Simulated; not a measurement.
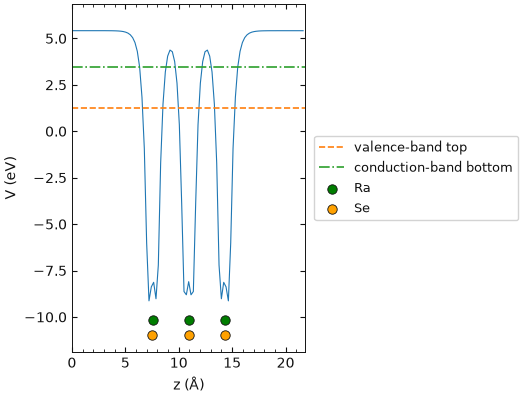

Plane-averaged electrostatic potential energy of an electron across the slab; circles at the bottom mark the heights of the atoms (positions after relaxation).

System: a (100) slab cut from RaSe (Fm-3m), ended by RaSe planes, 6 atoms in the cell. Starting structure of the relaxation:

```
Ra Se
1.0
     4.84922    0.00000    0.00000
     0.00000    4.84922    0.00000
     0.00000    0.00000   21.85784
Ra Se
3 3
Direct
  0.00000 0.00000 0.34313
  0.50000 0.50000 0.50000
  0.00000 0.00000 0.65687
  0.50000 0.50000 0.34313
  0.00000 0.00000 0.50000
  0.50000 0.50000 0.65687
```

DFT PBE, scalar-relativistic, plane waves, PAW, no spin polarisation, 6×6×1 k mesh, 600 eV cutoff.

### What are the ionisation potential and the electron affinity of the slab?

From the vacuum level at the right face the ionisation potential is 4.15 eV and the electron affinity 1.95 eV; the left face gives the same. The slab's gap, their difference before rounding, is 2.21 eV. The two vacuum levels agree, so the slab has no net dipole along its normal.

### How thick are slab and vacuum?

The outermost atoms are 6.8 Å apart, which leaves 15.1 Å of vacuum in a cell 21.9 Å high.

Spin-orbit coupling is left out, which matters for Ra.

Timing: the PBE relaxation behind this (6 atoms in its input) took 1.8 min of wall time on 2 threads of Arm Neoverse V1, with a peak memory of 1.8 GiB. The command was `dft run input.yaml --threads 2 --pin off --max-ram 5632MiB --backend cpu --events-out ev --progress --plain --runs-dir out`. The host was shared with other jobs. The program was a development build.
